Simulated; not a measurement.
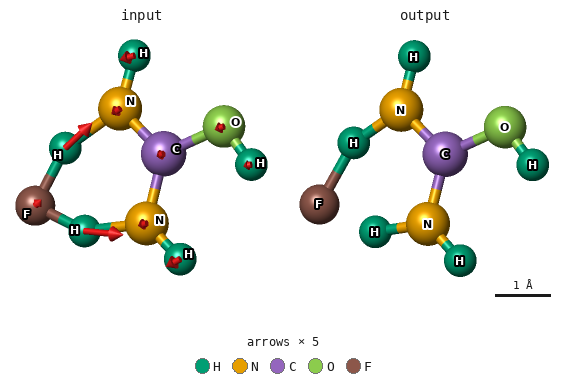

The structure of CH$_{5}$FN$_{2}$O (coarse preliminary run) before (left) and after (right) a saddle-point search, at one scale. The red arrows give the displacements, 5 times their true length.

Style: ball-and-stick. Shown from a free direction.

The reaction that was planned forms N5–H6, H1–F7 and breaks H1–N2, H6–F7 (atoms numbered from 1 in input order).

The calculation used an electronic-structure code, RKS PBE0-D4/def2-SVP.

> Summarise the run.

The atom that moves furthest after the best rigid fit is an H atom (0.17 Å). By element the largest moves are H 0.17 Å, N 0.04 Å, O 0.04 Å, F 0.03 Å, C 0.03 Å. Near-neighbour distances that change, for instance: H–N 1.336 → 1.128 Å, H–N 1.336 → 1.148 Å, F–H 1.205 → 1.352 Å, F–H 1.205 → 1.309 Å. Among the angles between lasting bonds that change: H–N–H 133.0° → 129.9°, H–N–H 135.0° → 133.0°. The search converged after 8 steps with a largest force component of 0.024 eV/Å and a curvature of −4.94 eV/Å² along the mode that it followed.

Cost: the run behind this (10 atoms in its input) took 24 s of wall time on 4 threads (processor not recorded). The program was a development build.
